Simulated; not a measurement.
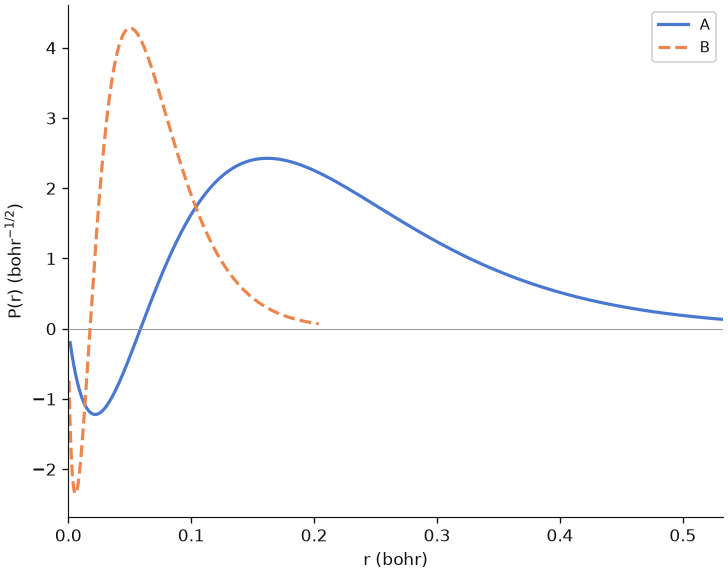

Two nuclei with the same 9 electrons, [He] 2s2 2p5 (high spin), were computed: Ac⁸⁰⁺; Se²⁵⁺. Method: scalar-relativistic Kohn-Sham, PBE, spin-polarised, spherical densities, point nucleus; computed with the in-house radial solver.

The plot shows P(r) = r R(r) of the 2s down orbital in both runs (large components where relativistic).

### Which curve belongs to which run?

A is Se²⁵⁺ (⟨r⟩ = 0.190 bohr, eigenvalue −2792 eV); B is Ac⁸⁰⁺ (⟨r⟩ = 0.0591 bohr, eigenvalue −27.72 keV). The larger nuclear charge pulls the orbital in.

Timing: of two timed runs behind this, the shorter needed 0.12 s of wall time and the longer 0.14 s, on one thread of Intel Xeon Platinum 8259CL. The hosts were shared with other jobs, which can slow a run.
